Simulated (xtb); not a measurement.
**Frequency calculation, with input and output: CH$_{5}$AlN (part 1 of 2)**

CH$_{5}$AlN, multiplicity 2, SMILES [CH3][Al][NH2], computed with GFN2-xTB (xtb 6.7.1 later snapshot).

The geometry was optimised with GFN2-xTB.

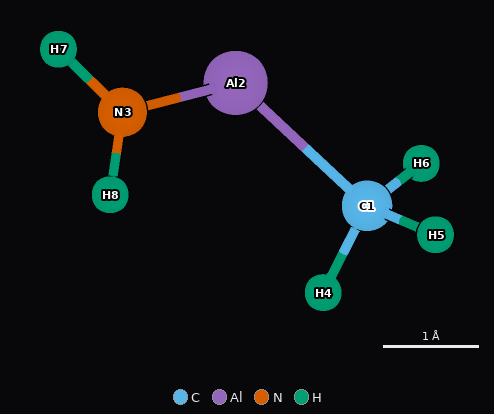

The structure (ball-and-stick view, seen at a tilt; atoms are numbered from 1 in the order of the input). Sticks mark near contacts.

## The input (mol.xyz)
```
8
CH5AlN
C     -0.93982300     1.05516400    -0.50528600
Al     0.42495500     0.27817200     0.78216800
N      1.23270800    -1.31667800     0.67510700
H     -1.81827200     0.40995200    -0.60553300
H     -0.52503800     1.18809900    -1.50941000
H     -1.29512600     2.03517000    -0.16993300
H      1.92782600    -1.68403900     1.31602800
H      1.08477000    -2.02303900    -0.03914100
```

Run on 1 thread of Arm Neoverse V1, 24 GiB of memory available, shared host.

Launch command:
```bash
xtb --uhf 1 --ptb --raman --hess --parallel 1 -- mol.xyz > run.log 2> xtb.err
```

## Log
```
* xtb version 6.7.1
   ID    Z sym.   atoms
    1    6 C      1
    2   13 Al     2
    3    7 N      3
    4    1 H      4-8

           -------------------------------------------------
          |                Calculation Setup                |
           -------------------------------------------------

          program call               : xtb --uhf 1 --ptb --raman --hess --parallel 1 -- mol.xyz
          coordinate file            : mol.xyz
          omp threads                :                     1

           -------------------------------------------------
          |                 G F N 2 - x T B                 |
           -------------------------------------------------

      * Hamiltonian:
        H0-scaling (s, p, d)           1.850000    2.230000    2.230000
        zeta-weighting                 0.500000
      * Dispersion:
        s8                             2.700000
        a1                             0.520000
        a2                             5.000000
        s9                             5.000000
      * Repulsion:
        kExp                           1.500000    1.000000
        rExp                           1.000000
      * Coulomb:
        alpha                          2.000000
        third order                    shell-resolved
        anisotropic                    true
        a3                             3.000000
        a5                             4.000000
        cn-shift                       1.200000
        cn-exp                         4.000000
        max-rad                        5.000000

          ...................................................
          :                      SETUP                      :
          :.................................................:
          :  # basis functions                  23          :
          :  # atomic orbitals                  22          :
          :  # shells                           12          :
          :  # electrons                        17          :
          :  max. iterations                   250          :
          :  Hamiltonian                  GFN2-xTB          :
          :  restarted?                      false          :
          :  GBSA solvation                  false          :
          :  PC potential                    false          :
          :  electronic temp.          300.0000000     K    :
          :  accuracy                    1.0000000          :
          :  -> integral cutoff          0.2500000E+02      :
          :  -> integral neglect         0.1000000E-07      :
          :  -> SCF convergence          0.1000000E-05 Eh   :
          :  -> wf. convergence          0.1000000E-03 e    :
          :  Broyden damping             0.4000000          :
          :  net charge                          0          :
          :  unpaired electrons                  1          :
          ...................................................

 iter      E             dE          RMSdq      gap      omega  full diag
   1     -8.6652879 -0.866529E+01  0.121E+01    2.00       0.0  T
   2     -8.7018333 -0.365454E-01  0.498E+00    2.44       1.0  T
   3     -8.7174767 -0.156434E-01  0.405E+00    2.60       1.0  T
   4     -8.7231613 -0.568465E-02  0.128E+00    2.77       1.0  T
   5     -8.7245960 -0.143468E-02  0.617E-01    2.82       1.0  T
   6     -8.7248181 -0.222037E-03  0.139E-01    2.79       1.0  T
   7     -8.7248168  0.124596E-05  0.927E-02    2.78       1.0  T
   8     -8.7248245 -0.770347E-05  0.181E-02    2.78       1.9  T
   9     -8.7248252 -0.677228E-06  0.710E-03    2.78       5.0  T
  10     -8.7248252 -0.525953E-07  0.239E-03    2.78      14.8  T
  11     -8.7248253 -0.336047E-08  0.661E-04    2.78      53.5  T
  12     -8.7248253 -0.317568E-09  0.386E-04    2.78      91.6  T

   *** convergence criteria satisfied after 12 iterations ***

         #    Occupation            Energy/Eh            Energy/eV
      -------------------------------------------------------------
         1        2.0000           -0.5701667             -15.5150
       ...           ...                  ...                  ...
         3        2.0000           -0.4879241             -13.2771
         4        2.0000           -0.4528883             -12.3237
         5        2.0000           -0.4474531             -12.1758
         6        2.0000           -0.4466547             -12.1541
         7        2.0000           -0.3842756             -10.4567
         8        2.0000           -0.3674459              -9.9987
         9        1.0000           -0.2720248              -7.4022 (HOMO)
        10                         -0.1698799              -4.6227 (LUMO)
        11                         -0.1318747              -3.5885
        12                         -0.1016639              -2.7664
        13                         -0.0549692              -1.4958
        14                         -0.0439796              -1.1967
       ...                                ...                  ...
        22                          0.7318337              19.9142
      -------------------------------------------------------------
                  HL-Gap            0.1021449 Eh            2.7795 eV
             Fermi-level           -0.2703439 Eh           -7.3564 eV

 SCC (total)                   0 d,  0 h,  0 min,  0.004 sec
 SCC setup                      ...        0 min,  0.000 sec (  1.579%)
 Dispersion                     ...        0 min,  0.000 sec (  2.009%)
 classical contributions        ...        0 min,  0.000 sec (  1.429%)
 integral evaluation            ...        0 min,  0.000 sec (  9.583%)
 iterations                     ...        0 min,  0.003 sec ( 63.570%)
 molecular gradient             ...        0 min,  0.001 sec ( 18.858%)
 printout                       ...        0 min,  0.000 sec (  2.550%)

         :::::::::::::::::::::::::::::::::::::::::::::::::::::
         ::                     SUMMARY                     ::
         :::::::::::::::::::::::::::::::::::::::::::::::::::::
         :: total energy              -8.617521582892 Eh    ::
         :: gradient norm              0.000025952355 Eh/a0 ::
         :: HOMO-LUMO gap              2.779505434632 eV    ::
         ::.................................................::
         :: SCC energy                -8.724824889427 Eh    ::
         :: -> isotropic ES            0.028500306454 Eh    ::
         :: -> anisotropic ES          0.003338883880 Eh    ::
         :: -> anisotropic XC          0.002906224988 Eh    ::
         :: -> dispersion             -0.002857563128 Eh    ::
         :: repulsion energy           0.107303306535 Eh    ::
         :: add. restraining           0.000000000000 Eh    ::
         :: total charge               0.000000000000 e     ::
         :::::::::::::::::::::::::::::::::::::::::::::::::::::

           -------------------------------------------------
          |                Numerical Hessian                |
           -------------------------------------------------
step length          :   0.00500
SCC accuracy         :   0.30000
Hessian scale factor :   1.00000
frozen atoms in %    :   0.00000    0
RMS gradient         :   0.00003
estimated CPU  time      0.00 min
Hessian matrix computed using GFN2-xTB.

           -------------------------------------------------
          |                      P T B                      |
           -------------------------------------------------

                              @@@ @

Calculating vibrational intensities using PTB ...
estimated CPU  time      0.01 min
... done.

writing file <hessian>, containing the non-mass-weighted Hessian matrix in atomic units (Eₕ/Bohr²).

 projected vibrational frequencies (cm⁻¹)
eigval :       -0.00    -0.00    -0.00     0.00     0.00     0.00
eigval :       62.92   103.03   120.27   376.93   434.46   467.13
eigval :      489.48   560.99   775.74  1271.34  1450.87  1456.23
eigval :     1491.55  2924.34  2924.85  2929.84  3357.16  3390.57
           -------------------------------------------------
          |                Property Printout                |
           -------------------------------------------------

    * Orbital Energies and Occupations

         #    Occupation            Energy/Eh            Energy/eV
      -------------------------------------------------------------
         1        2.0000           -0.5701658             -15.5150
         2        2.0000           -0.5549534             -15.1011
         3        2.0000           -0.4879232             -13.2771
         4        2.0000           -0.4528885             -12.3237
         5        2.0000           -0.4474530             -12.1758
         6        2.0000           -0.4466545             -12.1541
         7        2.0000           -0.3842760             -10.4567
         8        2.0000           -0.3674449              -9.9987
         9        1.0000           -0.2720267              -7.4022 (HOMO)
        10                         -0.1698821              -4.6227 (LUMO)
        11                         -0.1318770              -3.5886
        12                         -0.1016658              -2.7665
        13                         -0.0549714              -1.4958
        14                         -0.0439815              -1.1968
        15                          0.0176922               0.4814
        16                          0.1206565               3.2832
        17                          0.2051556               5.5826
        18                          0.2257506               6.1430
        19                          0.2324425               6.3251
        20                          0.2339189               6.3653
       ...                                ...                  ...
        22                          0.7318324              19.9142
      -------------------------------------------------------------
                  HL-Gap            0.1021445 Eh            2.7795 eV
             Fermi-level           -0.2703451 Eh           -7.3565 eV

     #   Z          covCN         q      C6AA      α(0)
     1   6          3.602    -0.209    25.314     7.275
     2  13          1.615     0.223   198.478    34.553
     3   7          2.503    -0.436    31.444     8.328
     4   1          0.924     0.034     2.536     2.490
     5   1          0.924     0.034     2.530     2.487
Molecule has no symmetry elements
It seems to be the C1 point group
     6   1          0.924     0.044     2.403     2.424
     7   1          0.860     0.159     1.339     1.812
     8   1          0.860     0.151     1.394     1.850

 Mol. C6AA /au·bohr⁶  :        960.194061
 Mol. C8AA /au·bohr⁸  :      44379.776535
 Mol. α(0) /au        :         61.218976

Wiberg/Mayer (AO) data.
largest (>0.10) Wiberg bond orders for each atom

 ---------------------------------------------------------------------------
     #   Z sym  total        # sym  WBO       # sym  WBO       # sym  WBO
```

Run time: the xtb run behind this (8 atoms in its input) took 1 s of wall time on one thread of Arm Neoverse V1. The machine was shared with other jobs, which can slow a run.
